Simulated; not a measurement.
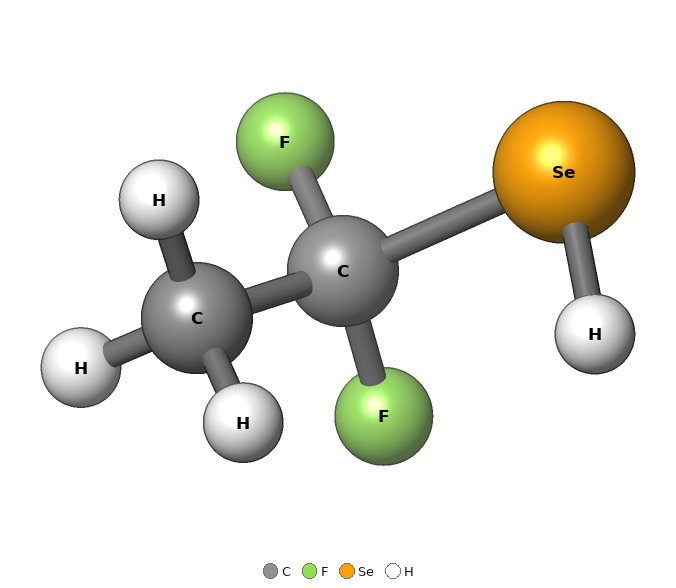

Starting geometry of the run.

Input:

```yaml
crystal:
  periodic: [false, false, false]
  atoms:
    - {symbol: C, position_ang: [-0.499360, -0.807300, -0.253988]}
    - {symbol: C, position_ang: [0.565855, 0.248484, -0.236135]}
    - {symbol: F, position_ang: [0.974892, 0.521892, -1.499227]}
    - {symbol: F, position_ang: [1.649910, -0.206636, 0.433389]}
    - {symbol: Se, position_ang: [0.001290, 1.991259, 0.506891]}
    - {symbol: H, position_ang: [-0.821928, -1.030369, 0.762392]}
    - {symbol: H, position_ang: [-0.085050, -1.711447, -0.706511]}
    - {symbol: H, position_ang: [-1.353406, -0.462845, -0.834041]}
    - {symbol: H, position_ang: [-0.343703, 1.410664, 1.810131]}
basis:
  gaussian: {orbitals: "6-31G*"}
hamiltonian: {xc: {name: r2SCAN}}
md: {timestep: 1 fs, n_steps: 50, ensemble: nve, temperature: 1000, initial_velocities: maxwell_boltzmann, seed: 522}
```

Command:

```sh
dft run in.yaml --threads 4 --pin off --events-out ev --progress --plain --max-ram 10444MiB
```

Result (its end):

```
mean field -72909.71028735 eV, -2679.3824330836 hartree, gradient 2.5e-5 eV, S^2 0.000000; 1 other end points of the search recorded, 0 dependent functions left out
the calculation of the forces begins
reference -72909.71029463 eV, -2679.3824333511 hartree; 34, 34 occupied and 69, 69 virtual orbitals, 1134 factors
md step    50: t =    50.00 fs  T =   339.7 K  F+E_penalty+E_count = -72909.71028735 eV  E_kin = 0.307386 eV  conserved = -72909.40290155 eV  (49 SCF iters)
Total energy: -72909.71029463 eV, -2679.3824333511 hartree
Atom 0 at    -0.404559    -0.981580    -0.330424 Å, force     1.226635    -0.687385    -0.261511 eV/Å
Atom 1 at     0.528110     0.243639    -0.210899 Å, force    -1.012250    -1.052097    -1.309560 eV/Å
Atom 2 at     0.887413     0.555121    -1.525055 Å, force     0.419858    -0.001228     0.745567 eV/Å
Atom 3 at     1.540103    -0.232031     0.517867 Å, force     1.751350     0.274959     0.184655 eV/Å
Atom 4 at     0.024357     2.022518     0.503757 Å, force    -0.165945    -0.453831     1.008474 eV/Å
Atom 5 at    -0.355997    -1.487029     0.710374 Å, force    -1.024668     0.739285    -1.742502 eV/Å
Atom 6 at     0.126833    -1.724176    -1.099229 Å, force    -0.987253     1.594742     1.620099 eV/Å
Atom 7 at    -1.350843    -0.644596    -0.792305 Å, force    -0.029835    -0.650809     0.729605 eV/Å
Atom 8 at     0.207291     1.599564     1.963345 Å, force    -0.177891     0.236364    -0.974827 eV/Å
Dipole moment:    -0.192688    -0.252711     0.185193 e Å
```

Self-consistency was reached.

The run behind this (9 atoms in its input) took 49 s of wall time on 4 threads of Intel Xeon Platinum 8581C. The host was shared, so the time is rough. The program was a development build.
